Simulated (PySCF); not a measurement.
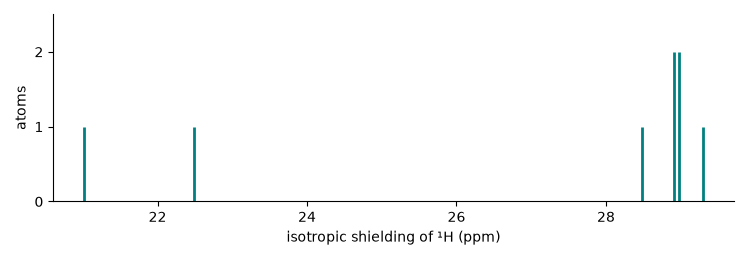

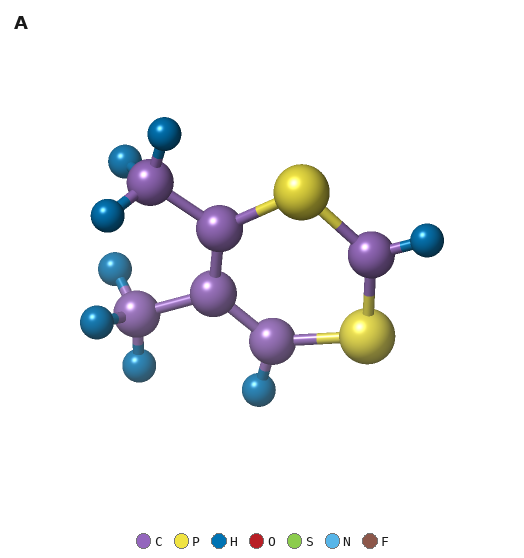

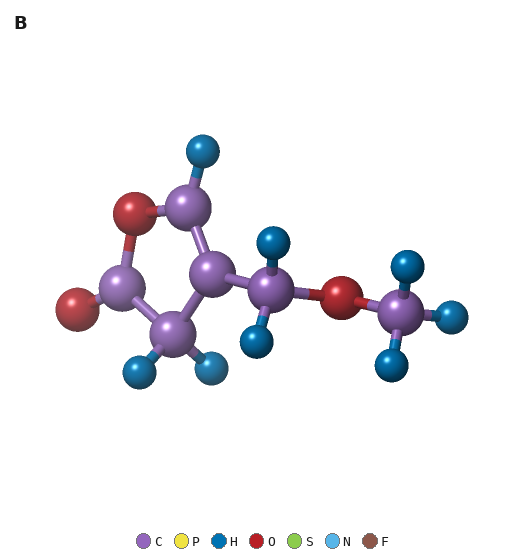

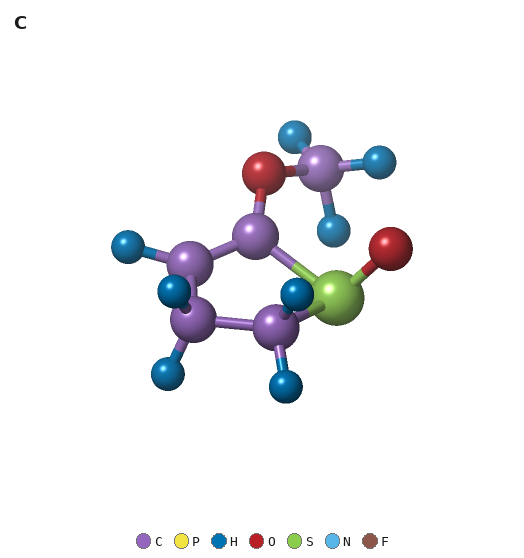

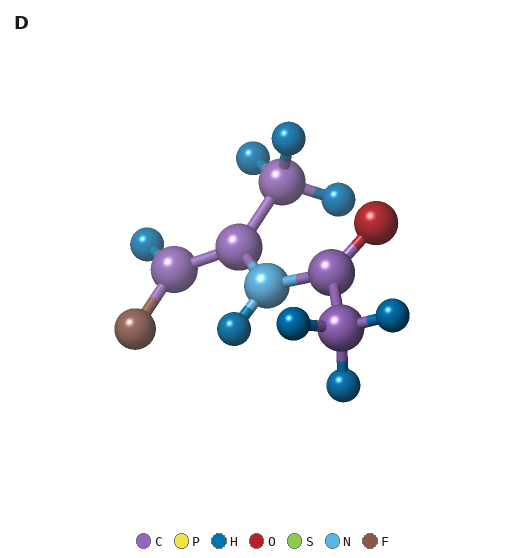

The sticks are computed shieldings of one of the molecules, for one fixed geometry (GFN2-xTB) with near-equal lines merged to their mean. Low shielding means a high chemical shift. Method: GIAO PBE0/pcSseg-1 NMR shielding, non-relativistic, gas phase (PySCF 2.14.0).

> Which molecule gives this pattern?

A, `Cc1cpcpc1C`. Its 8 H atoms give lines at 21.02, 22.48, 28.48, 28.91 (2 atoms), 28.98 (2 atoms), 29.29 ppm.

The geometry is semi-empirical. Around P such bond lengths and angles can be off by a tenth of an ångström or more and by several degrees, and values that hang on the shape move with them.

Timing: 4 timed runs behind this (PBE0/pcSseg-1 NMR shielding; inputs of 16 to 17 atoms) took 66 s to 1.8 min of wall time each, on one thread (processor not recorded).
